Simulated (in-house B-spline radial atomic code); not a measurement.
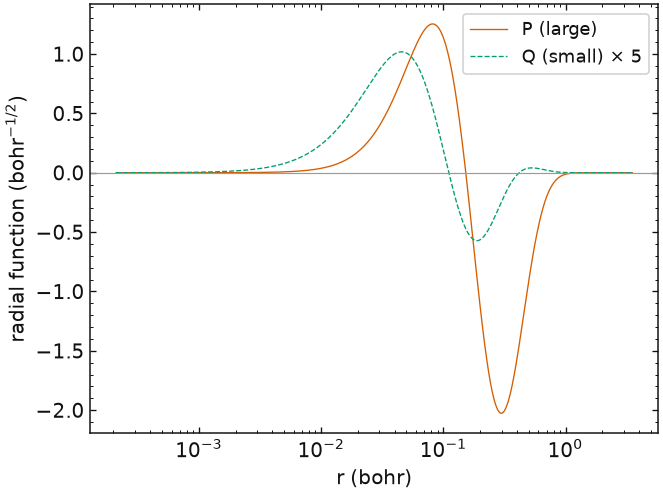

The americium ion Am⁴⁰⁺; electrons: [Kr] 4d9 4f9 6g1 (4d3/2: 4, 4d5/2: 5, 4f5/2: 4, 4f7/2: 5, 6g9/2: 1). Computed with an in-house B-spline radial code: Dirac-Hartree-Fock, average of configuration, Fermi nucleus, basis-set limit.

```
Z = 95
electrons = 55.0
configuration = 1s2 2s2 2p6 3s2 3p6 3d10 4s2 4p6 4d-4 4d+5 4f-4 4f+5 6g+1
hamiltonian = dirac
method = hf
spin_polarised = False
nucleus = fermi
rms_radius = 5.9048
mass_number = 243
atomic_mass = 243.061379889
speed_of_light = 137.035999084
```

The plot shows the large and small radial components of one occupied spinor.

### Which spinor (n, l, j) is it?

It is 4d3/2. The spinor has κ = 2: the large component has l = 2 and 1 radial node (r = 0.153 bohr), the small one has l = 1. The small component carries 0.36 % of the norm; ⟨r⟩ = 0.314 bohr and the eigenvalue is −2324 eV. The nodes of P give n − l − 1 and its extent picks the shell; Q has as many nodes as P for κ < 0 and one more for κ > 0.

Timing: the calculation behind this took 0.63 s (wall time) on one thread (processor not recorded).
